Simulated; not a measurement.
## Two runs on CH4AlClO2

System: CH4AlClO2.
Method of run A: RKS wB97X-V/def2-TZVPP.

The geometry comes from this level: PBE0-D4/def2-TZVP. Text and figures count atoms from 1; the logs count them from 0 in places.

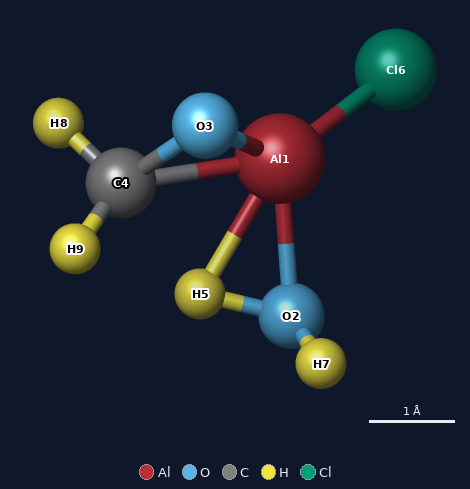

Figure 1. The structure (ball-and-stick view, seen at a tilt; atoms are numbered from 1 in the order of the input). Sticks mark near contacts.

## Input file, run A
```yaml
crystal:
  periodic: [false, false, false]
  atoms:
    - {symbol: Al, position_ang: [-0.304485, -0.703660, 0.626372]}
    - {symbol: O, position_ang: [-0.621220, 1.101306, 0.968199]}
    - {symbol: O, position_ang: [1.222950, -0.886498, -0.097959]}
    - {symbol: C, position_ang: [0.429509, -0.139109, -1.106883]}
    - {symbol: H, position_ang: [-0.347218, 0.995017, -0.106946]}
    - {symbol: Cl, position_ang: [-1.539886, -1.991042, 1.682421]}
    - {symbol: H, position_ang: [-0.013884, 1.652413, 1.474662]}
    - {symbol: H, position_ang: [0.186517, -0.761167, -1.972075]}
    - {symbol: H, position_ang: [0.987617, 0.732738, -1.467691]}
basis:
  gaussian: {orbitals: def2-TZVPP}
hamiltonian: {xc: {name: wB97X-V}}
```

Command:
```bash
dft run in.yaml --threads 4 --pin off --events-out ev --progress --plain --max-ram 9574MiB
```

Hardware: 4 threads of Intel Xeon @ 2.50GHz, 180 GiB of memory available, shared host.

## Output (run A)
```
Functional definition: wB97X-V
  parameter omega = 0.3/bohr
  parameter cx = 0.167
  parameter cx1 = 0.603
  parameter cx2 = 1.194
  parameter css0 = 0.556
  parameter css1 = -0.257
  parameter cos0 = 1.219
  parameter cos1 = -1.850
  parameter b = 6.0
  parameter c = 0.01
  exchange = spin_sum(e_x_unif_sr(omega)*poly(b97_u_x, 1 - cx, cx1, cx2)) + cx*exact_x_sr(omega) + exact_x_lr(omega)
  correlation = spin_sum(e_c_pw_same_spin*poly(b97_u_same, css0, css1))
      + integral(e_c_pw_opposite_spin*poly(b97_u_opposite, cos0, cos1)) + vv10(b, c)
1316 factors; their error is unknown
279 factors; integrals over basis functions are off by at most 3.1e-5 eV
mean field evaluation 1: about -24308.7976 eV, gradient 6.2e1 eV
mean field evaluation 2: about -24307.5790 eV, gradient 7.1e1 eV
mean field evaluation 4: about -24315.6696 eV, gradient 3.1e0 eV
mean field evaluation 8: about -24315.6967 eV, gradient 7.6e-2 eV
mean field evaluation 16: about -24315.7204 eV, gradient 1.2e-4 eV
mean field -24315.72042766 eV, -893.5862439292 hartree, gradient 4.7e-5 eV, S^2 0.000000; 0 other end points of the search recorded, 0 dependent functions left out
reference -24315.72042561 eV, -893.5862438541 hartree; 28, 28 occupied and 205, 205 virtual orbitals, 1316 factors
Total energy: -24315.72042561 eV, -893.5862438541 hartree
```

The input of run B differs as follows (lines with − go, lines with + come):
```diff
-    - {symbol: Al, position_ang: [-0.304485, -0.703660, 0.626372]}
-    - {symbol: O, position_ang: [-0.621220, 1.101306, 0.968199]}
-    - {symbol: O, position_ang: [1.222950, -0.886498, -0.097959]}
-    - {symbol: C, position_ang: [0.429509, -0.139109, -1.106883]}
-    - {symbol: H, position_ang: [-0.347218, 0.995017, -0.106946]}
-    - {symbol: Cl, position_ang: [-1.539886, -1.991042, 1.682421]}
-    - {symbol: H, position_ang: [-0.013884, 1.652413, 1.474662]}
-    - {symbol: H, position_ang: [0.186517, -0.761167, -1.972075]}
-    - {symbol: H, position_ang: [0.987617, 0.732738, -1.467691]}
+    - {symbol: Al, position_ang: [-0.486886, -0.557032, 1.181975]}
+    - {symbol: O, position_ang: [-0.817486, 0.926216, 1.908689]}
+    - {symbol: O, position_ang: [0.158120, -0.750353, -0.347373]}
+    - {symbol: C, position_ang: [0.588091, 0.056251, -1.402616]}
+    - {symbol: H, position_ang: [0.477097, 1.127428, -1.191141]}
+    - {symbol: Cl, position_ang: [-0.915596, -2.269377, 2.273252]}
+    - {symbol: H, position_ang: [-0.660228, 1.774717, 1.499490]}
+    - {symbol: H, position_ang: [0.012922, -0.170340, -2.305789]}
+    - {symbol: H, position_ang: [1.643866, -0.137510, -1.616388]}
```

How does run B compare with run A?

With the same method and basis, run B lies 71.6 kcal/mol lower.

## Output (run B)
```
Functional definition: wB97X-V
  parameter omega = 0.3/bohr
  parameter cx = 0.167
  parameter cx1 = 0.603
  parameter cx2 = 1.194
  parameter css0 = 0.556
  parameter css1 = -0.257
  parameter cos0 = 1.219
  parameter cos1 = -1.850
  parameter b = 6.0
  parameter c = 0.01
  exchange = spin_sum(e_x_unif_sr(omega)*poly(b97_u_x, 1 - cx, cx1, cx2)) + cx*exact_x_sr(omega) + exact_x_lr(omega)
  correlation = spin_sum(e_c_pw_same_spin*poly(b97_u_same, css0, css1))
      + integral(e_c_pw_opposite_spin*poly(b97_u_opposite, cos0, cos1)) + vv10(b, c)
1316 factors; their error is unknown
279 factors; integrals over basis functions are off by at most 2.8e-5 eV
mean field evaluation 1: about -24311.3916 eV, gradient 6.7e1 eV
mean field evaluation 2: about -24310.1340 eV, gradient 7.5e1 eV
mean field evaluation 4: about -24318.7915 eV, gradient 1.8e0 eV
mean field evaluation 8: about -24318.8042 eV, gradient 6.1e-2 eV
mean field evaluation 16: about -24318.8273 eV, gradient 3.9e-5 eV
mean field -24318.82731376 eV, -893.7004198876 hartree, gradient 3.9e-5 eV, S^2 0.000000; 0 other end points of the search recorded, 0 dependent functions left out
reference -24318.82731164 eV, -893.7004198095 hartree; 28, 28 occupied and 205, 205 virtual orbitals, 1316 factors
Total energy: -24318.82731164 eV, -893.7004198095 hartree
```

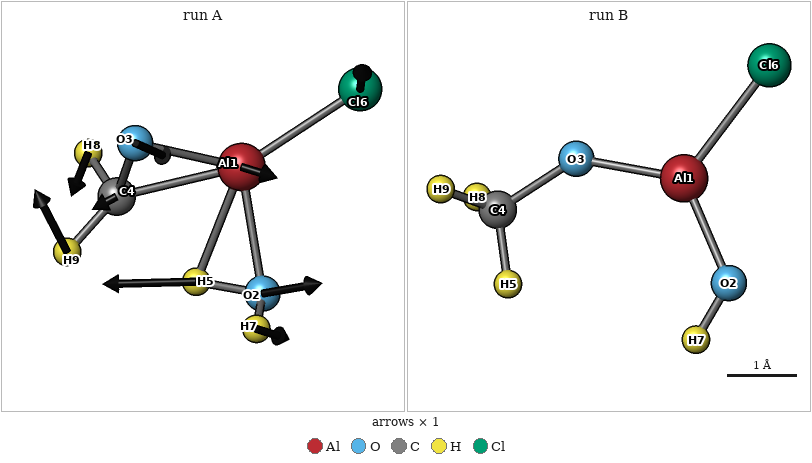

Figure 2. The two input geometries at one scale (ball-and-stick view, seen at a tilt). The black arrows on the first give the shifts of the atoms after the best rigid fit, at true length. The atom that moves furthest after the best rigid fit is H5 (1.37 Å). Largest moves by element: H 1.37 Å, O 1.10 Å, Cl 0.78 Å, Al 0.59 Å, C 0.41 Å. Among the contacts that change: O2–H5 1.115 → 3.365 Å, Al1–H5 1.851 → 3.066 Å, Al1–C4 1.965 → 2.866 Å, C4–H5 1.700 → 1.097 Å.

## The two runs side by side

| quantity | run A | run B |
| --- | --- | --- |
| outcome | converged | converged |
| total energy (hartree) | −893.586244 | −893.700420 |
| basis functions | 233 | 233 |
| wall time (shared host) | 12 s | 12 s |
